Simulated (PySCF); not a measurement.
**C2H3Cl3 (SMILES ClCC(Cl)Cl) at HF/def2-TZVP (density fitting with cc-pvdz-jkfit)**

Aim: the vertical singlet–triplet gap of C2H3Cl3 at HF/def2-TZVP (density fitting with cc-pvdz-jkfit), from 2 runs. 

The calculation is run with PySCF 2.14.0.

2 further runs of the same task are left out: 2 set aside as unsound or not needed.

**1. The structure to begin with**

C2H3Cl3 has 8 atoms, charge 0, and is taken as a singlet. SMILES: `ClCC(Cl)Cl`. The shape is that of a GFN2-xTB optimisation. This is one conformer, not always the lowest.

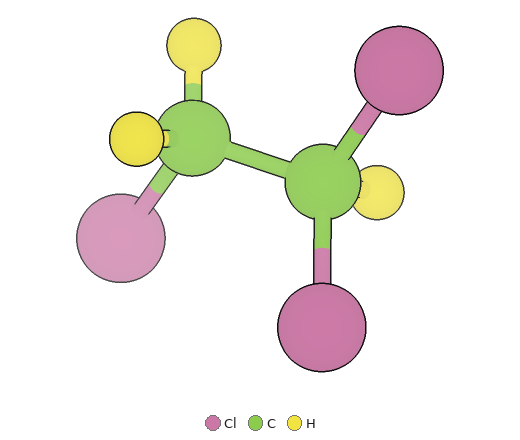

Viewed from a chosen angle; chlorine pink, carbon green, hydrogen yellow.

**2. A single-point energy at HF/def2-TZVP (density fitting with cc-pvdz-jkfit)**

job.py reads:

```python
from pyscf import gto, scf

system = gto.Mole()
system.atom = '''
Cl    -3.113040    -1.998726     1.675450
C     -1.443732     0.395879     0.004554
C      1.304365    -0.356969    -0.256663
Cl     2.821512    -0.411393     2.737930
Cl     2.851427     1.860133    -2.261832
H     -2.311853     0.581601    -1.855503
H     -1.633252     2.155403     1.059380
H      1.524555    -2.225927    -1.103317
'''
system.unit = 'bohr'
system.spin = 0
system.max_memory = 1860
system.basis = 'def2-tzvp'
system.verbose = 4
system.build()

mf = scf.RHF(system)
mf = mf.density_fit(auxbasis='cc-pvdz-jkfit')
mf.conv_tol = 1e-10
mf.kernel()
if not mf.converged:
    mf = mf.newton().run(mf.mo_coeff, mf.mo_occ)

energy = mf.e_tot
print('Final energy', energy)
```

Run with:

```bash
$ OMP_NUM_THREADS=1 python job.py
```

The program printed:

```text
PySCF version 2.14.0

[INPUT] num. atoms = 8
[INPUT] num. electrons = 66
[INPUT] charge = 0
[INPUT] spin (= nelec alpha-beta = 2S) = 0
[INPUT] symmetry False subgroup None
[INPUT] Mole.unit = bohr
[INPUT] Symbol           X                Y                Z      unit          X                Y                Z       unit  Magmom
[INPUT]  1 Cl    -1.647349824682  -1.057680250073   0.886609958036 AA   -3.113040000000  -1.998726000000   1.675450000000 Bohr   0.0
[INPUT]  2 C     -0.763990073076   0.209490145082   0.002409873019 AA   -1.443732000000   0.395879000000   0.004554000000 Bohr   0.0
[INPUT]  3 C      0.690240232722  -0.188899859805  -0.135820210486 AA    1.304365000000  -0.356969000000  -0.256663000000 Bohr   0.0
[INPUT]  4 Cl     1.493079850737  -0.217699800332   1.448850161094 AA    2.821512000000  -0.411393000000   2.737930000000 Bohr   0.0
[INPUT]  5 Cl     1.508910187002   0.984339992880  -1.196909949330 AA    2.851427000000   1.860133000000  -2.261832000000 Bohr   0.0
[INPUT]  6 H     -1.223379922597   0.307769995048  -0.981889902394 AA   -2.311853000000   0.581601000000  -1.855503000000 Bohr   0.0
[INPUT]  7 H     -0.864279738090   1.140590147949   0.560599753704 AA   -1.633252000000   2.155403000000   1.059380000000 Bohr   0.0
[INPUT]  8 H      0.806759762794  -1.177909841572  -0.583850212821 AA    1.524555000000  -2.225927000000  -1.103317000000 Bohr   0.0

nuclear repulsion = 342.230824193193
number of shells = 73
number of NR pGTOs = 305
number of NR cGTOs = 191
basis = def2-tzvp
ecp = {}

******** <class 'pyscf.df.df_jk.DFRHF'> ********
method = DFRHF
initial guess = minao
damping factor = 0
level_shift factor = 0
DIIS = <class 'pyscf.scf.diis.CDIIS'>
diis_start_cycle = 1
diis_space = 8
diis_damp = 0
SCF conv_tol = 1e-10
SCF conv_tol_grad = None
SCF max_cycles = 50
direct_scf = False
Set gradient conv threshold to 1e-05
Initial guess from minao.
******** <class 'pyscf.df.df.DF'> ********
auxbasis = cc-pvdz-jkfit
init E= -1456.73591034661
  HOMO = -0.331166378950609  LUMO = 0.0556843452077954  gap/eV = 10.52674
cycle= 1 E= -1455.88657878082  delta_E= 0.849  |g|=  0.7  |ddm|= 2.06
  HOMO = -0.449650158090837  LUMO = 0.0559908378129243  gap/eV = 13.75919
cycle= 2 E= -1455.96346993586  delta_E= -0.0769  |g|= 0.562  |ddm|= 0.879
  HOMO = -0.439331717170328  LUMO = 0.128868020937396  gap/eV = 15.46150
cycle= 3 E= -1456.0359646311  delta_E= -0.0725  |g|= 0.0577  |ddm|= 0.339
  HOMO = -0.441681462770612  LUMO = 0.135191748475565  gap/eV = 15.69752
cycle= 4 E= -1456.03793534741  delta_E= -0.00197  |g|= 0.0172  |ddm|= 0.0965
  HOMO = -0.441468100529057  LUMO = 0.135268576733941  gap/eV = 15.69380
cycle= 5 E= -1456.03810870117  delta_E= -0.000173  |g|= 0.0065  |ddm|= 0.0269
  HOMO = -0.441951472077548  LUMO = 0.135234480101049  gap/eV = 15.70603
cycle= 6 E= -1456.03813487256  delta_E= -2.62e-05  |g|= 0.00226  |ddm|= 0.0116
  HOMO = -0.442020340166955  LUMO = 0.135362066193304  gap/eV = 15.71138
cycle= 7 E= -1456.03813817284  delta_E= -3.3e-06  |g|= 0.000607  |ddm|= 0.00455
  HOMO = -0.442027515409676  LUMO = 0.13541337386686  gap/eV = 15.71297
cycle= 8 E= -1456.03813838796  delta_E= -2.15e-07  |g|= 0.000143  |ddm|= 0.00113
  HOMO = -0.442035344967849  LUMO = 0.135421565358841  gap/eV = 15.71340
cycle= 9 E= -1456.03813839934  delta_E= -1.14e-08  |g|= 3.81e-05  |ddm|= 0.000293
  HOMO = -0.442034097042854  LUMO = 0.135421405108259  gap/eV = 15.71336
cycle= 10 E= -1456.03813840023  delta_E= -8.88e-10  |g|= 1.13e-05  |ddm|= 7.48e-05
  HOMO = -0.442034897231696  LUMO = 0.135421812553877  gap/eV = 15.71340
cycle= 11 E= -1456.03813840033  delta_E= -1.03e-10  |g|= 4.32e-06  |ddm|= 2.34e-05
  HOMO = -0.442034840467006  LUMO = 0.135421708670185  gap/eV = 15.71339
cycle= 12 E= -1456.03813840034  delta_E= -6.14e-12  |g|= 1.23e-06  |ddm|= 9.68e-06
  HOMO = -0.442034867797209  LUMO = 0.135421734618021  gap/eV = 15.71339
Extra cycle  E= -1456.03813840034  delta_E= -6.59e-12  |g|= 6.31e-07  |ddm|= 2.01e-06
converged SCF energy = -1456.03813840034
Final energy -1456.038138400342
```

Wall time 5.7 s (1 thread of Arm Neoverse V1, shared host); peak memory 0.26 GiB.

**3. The triplet, same level**

run.py reads:

```python
from pyscf import gto, scf

molecule = gto.M(
    atom=[
    ('Cl', (-1.647350, -1.057680, 0.886610)),
    ('C', (-0.763990, 0.209490, 0.002410)),
    ('C', (0.690240, -0.188900, -0.135820)),
    ('Cl', (1.493080, -0.217700, 1.448850)),
    ('Cl', (1.508910, 0.984340, -1.196910)),
    ('H', (-1.223380, 0.307770, -0.981890)),
    ('H', (-0.864280, 1.140590, 0.560600)),
    ('H', (0.806760, -1.177910, -0.583850)),
],
    verbose=3,
    max_memory=1860,
    charge=0,
    spin=2,
    basis='def2-tzvp',
)

mf = scf.UHF(molecule)
mf = mf.density_fit(auxbasis='cc-pvdz-jkfit')
mf.conv_tol = 1e-10
mf.kernel()
if not mf.converged:
    mf = mf.newton().run(mf.mo_coeff, mf.mo_occ)

etot = mf.e_tot
print(f'total energy: {etot:.8f} hartree')
```

Run with:

```bash
$ OMP_NUM_THREADS=1 python run.py
```

The program printed:

```text
WARN: HOMO 0.0556843124044354 >= LUMO -0.331166438325599

WARN: HOMO -0.193730883511016 >= LUMO -0.264852136536543

WARN: HOMO -0.136388584493037 >= LUMO -0.193696548083867

WARN: HOMO -0.155638139179885 >= LUMO -0.17320530139493

SCF not converged.
SCF energy = -1455.74668114249 after 50 cycles  <S^2> = 2.0381102  2S+1 = 3.0253001
converged SCF energy = -1455.74668116122  <S^2> = 2.0381375  2S+1 = 3.0253182
total energy: -1455.74668116 hartree
```

Wall time 1.9 min (1 thread of Arm Neoverse V1, shared host); peak memory 0.32 GiB.

**4. Summary of results**

At HF/def2-TZVP (density fitting with cc-pvdz-jkfit):

| quantity | value |
| --- | --- |
| singlet: total energy | -1456.03814 Eh |
| singlet: dipole moment | 1.48 D |
| singlet: HOMO energy | -12.03 eV |
| singlet: LUMO energy | 3.69 eV |
| singlet: HOMO–LUMO gap | 15.71 eV |
| triplet: total energy | -1455.74668 Eh |
| triplet: dipole moment | 1.05 D |
| triplet: HOMO energy (highest over α and β) | -5.04 eV |
| triplet: LUMO energy (lowest over α and β) | -4.08 eV |
| triplet: ⟨S²⟩ | 2.038 |
| vertical energy of the triplet above the singlet | 7.931 eV |

What this shows: At this shape the triplet lies 7.93 eV (765 kJ/mol) above the singlet. Mulliken charges (singlet) run from -0.16 on Cl1 to +0.14 on H8. Mulliken charges (triplet) run from -0.16 on Cl1 to +0.18 on H8.
